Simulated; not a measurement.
## Run report: SnH5ClF2, molecular dynamics (part 3 of 3)

Continued. System: SnH5ClF2. Method: RKS revPBE-D4/def2-SVP. It belongs to a series of runs on one base structure; here: dynamics from the highest image of the converged band.

Geometry of the input (Å):
```
Sn -1.1041  -0.8092  -0.0637
Cl 1.5881  -0.9133  0.6702
H  -0.6400  -2.2849  -0.8261
H  -1.4088  -0.7353  1.6287
H  -2.4837  -0.1909  -0.9296
H  0.7155  1.4907  -0.3425
F  -0.2773  1.0975  -0.7377
H  1.8594  0.6264  0.4529
F  1.7509  1.7191  0.1477
```

The program's output, continued
```
md step   195: t =    97.50 fs  T =   574.8 K  F+E_penalty+E_count = -23858.93961078 eV  E_kin = 0.520087 eV  conserved = -23858.41952410 eV  (27 SCF iters, 3 dispersion substeps)
md step   196: t =    98.00 fs  T =   585.3 K  F+E_penalty+E_count = -23858.94947612 eV  E_kin = 0.529575 eV  conserved = -23858.41990088 eV  (26 SCF iters, 3 dispersion substeps)
md step   197: t =    98.50 fs  T =   592.0 K  F+E_penalty+E_count = -23858.95576066 eV  E_kin = 0.535663 eV  conserved = -23858.42009717 eV  (26 SCF iters, 3 dispersion substeps)
md step   198: t =    99.00 fs  T =   591.4 K  F+E_penalty+E_count = -23858.95514912 eV  E_kin = 0.535085 eV  conserved = -23858.42006410 eV  (27 SCF iters, 3 dispersion substeps)
md step   199: t =    99.50 fs  T =   583.5 K  F+E_penalty+E_count = -23858.94783961 eV  E_kin = 0.527968 eV  conserved = -23858.41987170 eV  (27 SCF iters, 3 dispersion substeps)
these checks for a lower state are left out or cut short: starts, cluster_reference, orbital_swaps, neighbouring_geometries, increment
1072 factors; their error is unknown
mean field -23858.53624784 eV, -876.7850352115 hartree, gradient 1.1e-5 eV, S^2 0.000000; 0 other end points of the search recorded, 0 dependent functions left out
the calculation of the forces begins
reference -23858.53629679 eV, -876.7850370103 hartree; 31, 31 occupied and 66, 66 virtual orbitals, 1072 factors
1072 factors; their error is unknown
mean field evaluation 1600: about -23858.5747 eV, gradient 1.4e-1 eV
mean field -23858.53624784 eV, -876.7850352115 hartree, gradient 1.1e-5 eV, S^2 0.000000; 1 other end points of the search recorded, 0 dependent functions left out
the calculation of the forces begins
reference -23858.53629679 eV, -876.7850370103 hartree; 31, 31 occupied and 66, 66 virtual orbitals, 1072 factors
md step   200: t =   100.00 fs  T =   571.4 K  F+E_penalty+E_count = -23858.93660042 eV  E_kin = 0.516977 eV  conserved = -23858.41962386 eV  (26 SCF iters, 3 dispersion substeps)
```

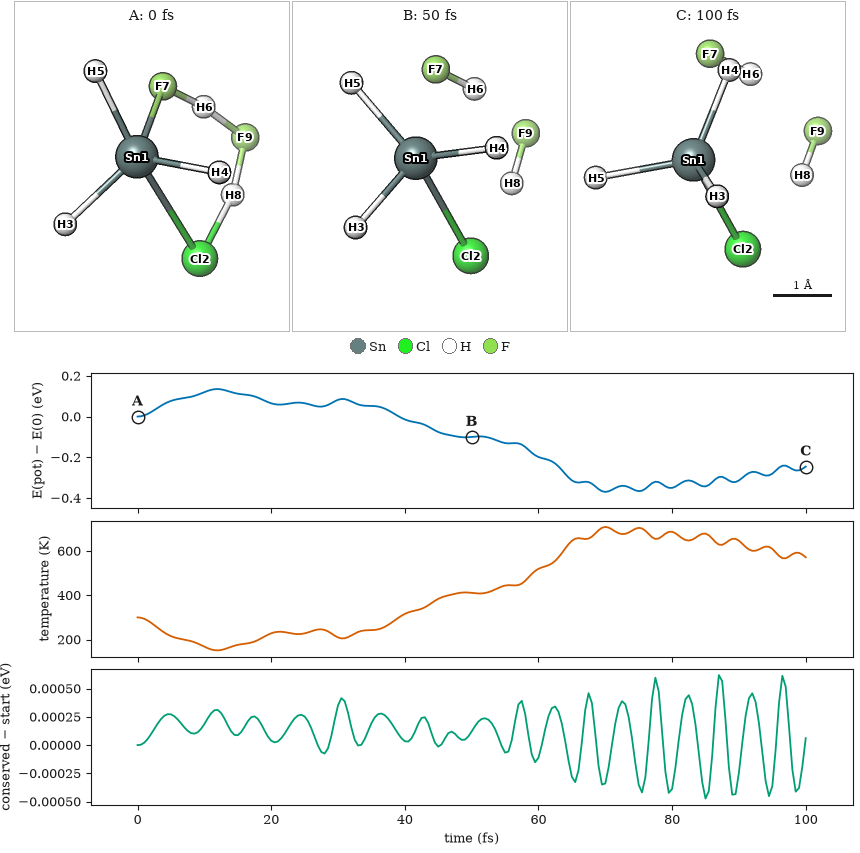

*Frames of the molecular dynamics (ball-and-stick, seen at a tilt) above the curves, on which the letters mark them.*

The trajectory kept here has 201 frames over 100 fs. The temperature starts at 300 K, ranges from 151 to 709 K and averages 599 K over the second half. The potential energy ends 0.245 eV below its first value. The conserved quantity stays within 0.0011 eV. After an unweighted best fit of the last frame on the first, the root-mean-square displacement is 1.05 Å.

```
Total energy: -23858.93664937 eV, -876.7997496964 hartree
Atom 0 at    -1.046448    -0.935726     0.017804 Å, force    -1.092036    -0.769871    -0.213107 eV/Å
Atom 1 at     1.283237    -1.055087     0.472922 Å, force     0.697854     0.294391     0.252973 eV/Å
Atom 2 at    -1.812055    -2.020149     1.168239 Å, force     0.266578     0.131395    -0.002130 eV/Å
Atom 3 at    -1.712889     0.620117     0.174193 Å, force    -0.002365     0.045156     0.086624 eV/Å
Atom 4 at    -1.127764    -1.806385    -1.492809 Å, force     0.019122     0.379348     0.090116 eV/Å
Atom 5 at     0.573696     2.039652    -0.619598 Å, force    -0.980761    -0.343490    -0.527588 eV/Å
Atom 6 at    -0.245021     1.753754    -1.083598 Å, force     1.283389     0.521978     0.399446 eV/Å
Atom 7 at     1.950790     1.116607     0.483008 Å, force    -0.049162    -0.114075     0.015309 eV/Å
Atom 8 at     1.936008     2.062811     0.366652 Å, force    -0.142620    -0.144832    -0.101643 eV/Å
Dipole moment:    -0.179131    -0.116082     0.096137 e Å
```

Trajectory as extended XYZ (Å, eV, eV/Å), 11 of the 201 frames kept, from step=0 to step=200
```
9
Properties=species:S:1:pos:R:3:forces:R:3 step=0 time_fs=0.0 energy=-23858.69113 temperature=300.0
Sn   -1.1041   -0.8092   -0.0637   -0.0060  -0.0002  -0.0012
Cl    1.5881   -0.9132    0.6702    0.0045  -0.0050   0.0006
H    -0.6400   -2.2849   -0.8261   -0.0004   0.0048   0.0038
H    -1.4088   -0.7353    1.6287    0.0031  -0.0012  -0.0015
H    -2.4837   -0.1909   -0.9296    0.0018  -0.0032   0.0029
H     0.7155    1.4907   -0.3425   -0.0116   0.0037  -0.0077
F    -0.2773    1.0975   -0.7377    0.0133   0.0027  -0.0019
H     1.8594    0.6264    0.4529   -0.0088   0.0009  -0.0029
F     1.7509    1.7191    0.1477    0.0042  -0.0024   0.0078
9
Properties=species:S:1:pos:R:3:forces:R:3 step=20 time_fs=10.0 energy=-23858.57116 temperature=167.6
Sn   -1.0932   -0.8112   -0.0567    0.0937  -0.4008  -0.2744
Cl    1.5719   -0.9132    0.6661   -0.2211  -0.5978  -0.0812
H    -0.7962   -2.3182   -0.8625    0.2603  -0.0687   0.2071
H    -1.2735   -0.6753    1.6384   -0.2389   0.0503   0.0228
H    -2.4331   -0.3337   -1.0745   -0.0021   0.3253   0.2337
H     0.5802    1.4828   -0.3484    0.5642   0.0385   0.0135
F    -0.3170    1.1578   -0.7932   -0.1195  -0.0375   0.0767
H     1.9003    0.6454    0.4628   -0.1794   0.4060  -0.1659
F     1.7559    1.6772    0.1759   -0.1570   0.2848  -0.0322
9
Properties=species:S:1:pos:R:3:forces:R:3 step=40 time_fs=20.0 energy=-23858.62595 temperature=228.0
Sn   -1.0813   -0.8159   -0.0514    0.0963  -0.1792   0.0812
Cl    1.5499   -0.9269    0.6597   -0.3197  -0.5902  -0.1595
H    -0.7567   -2.3940   -0.7215    0.0196   0.1231   0.1441
H    -1.3390   -0.5783    1.6433   -0.1342  -0.0383  -0.1671
H    -2.3933   -0.2223   -1.0374    0.0305   0.0475   0.0766
H     0.6279    1.4551   -0.4500   -0.4761   0.1722  -0.0616
F    -0.3489    1.2181   -0.8392    0.9704  -0.1483   0.3920
H     1.8586    0.6631    0.4465    0.0696  -0.0780   0.1272
F     1.7535    1.6652    0.1976   -0.2563   0.6911  -0.4330
9
Properties=species:S:1:pos:R:3:forces:R:3 step=60 time_fs=30.0 energy=-23858.60878 temperature=209.4
Sn   -1.0686   -0.8221   -0.0455    0.1710   0.0586   0.4999
Cl    1.5190   -0.9565    0.6491   -0.4543  -0.2321  -0.1743
H    -0.6892   -2.4292   -0.4896   -0.2135  -0.1954  -0.2101
H    -1.5273   -0.5075    1.5791    0.0433  -0.0548   0.1852
H    -2.3301   -0.0557   -0.9514    0.0188  -0.2058  -0.3003
H     0.5510    1.5806   -0.5149   -0.1462  -0.2248   0.0832
F    -0.3498    1.2714   -0.8730    0.5023   0.1352   0.0781
H     1.8383    0.7542    0.4748    0.0818  -1.1372   0.2823
F     1.7411    1.6832    0.2024   -0.0033   1.8564  -0.4440
9
Properties=species:S:1:pos:R:3:forces:R:3 step=80 time_fs=40.0 energy=-23858.70525 temperature=315.6
Sn   -1.0554   -0.8282   -0.0358   -0.2589  -0.3462   0.3462
Cl    1.4773   -0.9920    0.6341   -0.3877   0.2794  -0.2124
H    -0.8088   -2.5285   -0.3910   -0.1967   0.2633  -0.0549
H    -1.6533   -0.4960    1.5728    0.2365  -0.0234  -0.1495
H    -2.2229   -0.0815   -1.0959    0.1593  -0.2743  -0.1275
H     0.5364    1.6169   -0.4397   -0.3452  -0.0522  -0.4137
F    -0.3323    1.3250   -0.9033    0.6035   0.0064   0.4940
H     1.7823    0.7621    0.4755    0.0941   0.1383  -0.0999
F     1.7297    1.7381    0.1988    0.0952   0.0086   0.2177
9
Properties=species:S:1:pos:R:3:forces:R:3 step=100 time_fs=50.0 energy=-23858.79117 temperature=410.7
Sn   -1.0437   -0.8370   -0.0238   -0.1897  -0.4785  -0.3413
Cl    1.4249   -1.0215    0.6131   -0.2284   0.4211  -0.3136
H    -1.0736   -2.5316   -0.3582    0.1297  -0.2748   0.1584
H    -1.6158   -0.4717    1.5386   -0.0625   0.2552   0.1719
H    -1.9931   -0.3036   -1.3733    0.1078   0.1829   0.0513
H     0.5561    1.7046   -0.5110   -0.4509  -0.1694  -0.2133
F    -0.3052    1.3746   -0.9224    0.3395   0.1001   0.2585
H     1.7995    0.8060    0.4152   -0.0825   0.6723  -0.1277
F     1.7252    1.8019    0.2038    0.4370  -0.7090   0.3558
9
Properties=species:S:1:pos:R:3:forces:R:3 step=120 time_fs=60.0 energy=-23858.88963 temperature=519.3
Sn   -1.0337   -0.8509   -0.0133   -0.3668  -0.9237  -0.1757
Cl    1.3650   -1.0413    0.5836    0.0855   0.2976  -0.2633
H    -1.2670   -2.6115   -0.1605    0.0913   0.3276   0.3143
H    -1.5916   -0.2541    1.5197   -0.0470   0.1147  -0.3556
H    -1.6330   -0.4063   -1.5857    0.0811   0.0899   0.2604
H     0.5504    1.8167   -0.6110   -0.1885  -0.2137   0.1243
F    -0.2831    1.4230   -0.9404   -0.0323   0.3038  -0.1200
H     1.8329    0.8883    0.3775   -0.1969   0.5459  -0.0533
F     1.7407    1.8650    0.2203    0.5735  -0.5421   0.2689
9
Properties=species:S:1:pos:R:3:forces:R:3 step=140 time_fs=70.0 energy=-23859.06111 temperature=708.5
Sn   -1.0262   -0.8713   -0.0041   -0.5149  -0.1370   0.1104
Cl    1.3074   -1.0533    0.5474    0.6664   0.2412   0.0197
H    -1.3971   -2.5358    0.2889   -0.1147  -0.0969   0.0151
H    -1.6370    0.1054    1.2773   -0.0674   0.0212  -0.1092
H    -1.2337   -0.4340   -1.6346   -0.1762  -0.2791  -0.1619
H     0.5303    1.8532   -0.5694   -0.1107   0.0310  -0.0433
F    -0.2712    1.4823   -0.9671    0.0281   0.4266  -0.0509
H     1.7806    0.9608    0.3880    0.0710   0.2983   0.0243
F     1.7813    1.9286    0.2461    0.2183  -0.5052   0.1959
9
Properties=species:S:1:pos:R:3:forces:R:3 step=160 time_fs=80.0 energy=-23859.04149 temperature=686.8
Sn   -1.0235   -0.8936    0.0055   -1.2146   0.1410  -0.1776
Cl    1.2675   -1.0590    0.5119    1.2003   0.1715   0.3824
H    -1.5862   -2.4017    0.7324    0.0749   0.2520  -0.3231
H    -1.7179    0.4352    0.8929    0.0944  -0.2705  -0.0483
H    -0.9800   -0.7138   -1.7176   -0.2632  -0.3403   0.2336
H     0.4872    1.9339   -0.5229   -0.1205  -0.0601  -0.2059
F    -0.2630    1.5597   -0.9991    0.1294   0.3388   0.0044
H     1.7869    1.0372    0.4535    0.1069  -0.0071  -0.0269
F     1.8335    1.9828    0.2799   -0.0077  -0.2252   0.1613
9
Properties=species:S:1:pos:R:3:forces:R:3 step=180 time_fs=90.0 energy=-23859.00487 temperature=646.5
Sn   -1.0299   -0.9148    0.0136   -1.2406   0.1753  -0.5482
Cl    1.2592   -1.0598    0.4862    1.2479   0.1973   0.4893
H    -1.7483   -2.1577    0.9651    0.0487  -0.2366   0.0579
H    -1.7390    0.5807    0.4741    0.0505  -0.0989   0.1307
H    -0.9648   -1.2788   -1.6722   -0.1988   0.0253   0.0823
H     0.4940    2.0319   -0.5521   -0.4483  -0.3952  -0.3837
F    -0.2566    1.6508   -1.0370    0.6331   0.5083   0.1680
H     1.8800    1.0900    0.5007   -0.0383  -0.1454  -0.0592
F     1.8862    2.0269    0.3213   -0.0543  -0.0301   0.0629
9
Properties=species:S:1:pos:R:3:forces:R:3 step=200 time_fs=100.0 energy=-23858.93660 temperature=571.4
Sn   -1.0464   -0.9357    0.0178   -1.0920  -0.7699  -0.2131
Cl    1.2832   -1.0551    0.4729    0.6979   0.2944   0.2530
H    -1.8121   -2.0201    1.1682    0.2666   0.1314  -0.0021
H    -1.7129    0.6201    0.1742   -0.0024   0.0452   0.0866
H    -1.1278   -1.8064   -1.4928    0.0191   0.3793   0.0901
H     0.5737    2.0397   -0.6196   -0.9808  -0.3435  -0.5276
F    -0.2450    1.7538   -1.0836    1.2834   0.5220   0.3994
H     1.9508    1.1166    0.4830   -0.0492  -0.1141   0.0153
F     1.9360    2.0628    0.3667   -0.1426  -0.1448  -0.1016
```

Key numbers

```csv
quantity,value
outcome,finished
mean temperature over the second half,599 K
trajectory,"200 steps, 100 fs"
ensemble,nve
temperature in the input,300.0 K
time step,0.5 fs
potential energy (last step),−23858.9366 eV
mean-field energy (last step),−23858.5363 eV
largest force (length of the vector) (last step),1.442 eV/Å
wall time,5.3 min (CPU time 10 min)
peak memory,0.14 GiB
```

Notes

So short a trajectory is not equilibrated.

Hardware used: 2 threads of Arm Neoverse V1. The host was shared with other jobs. The program was a development build.
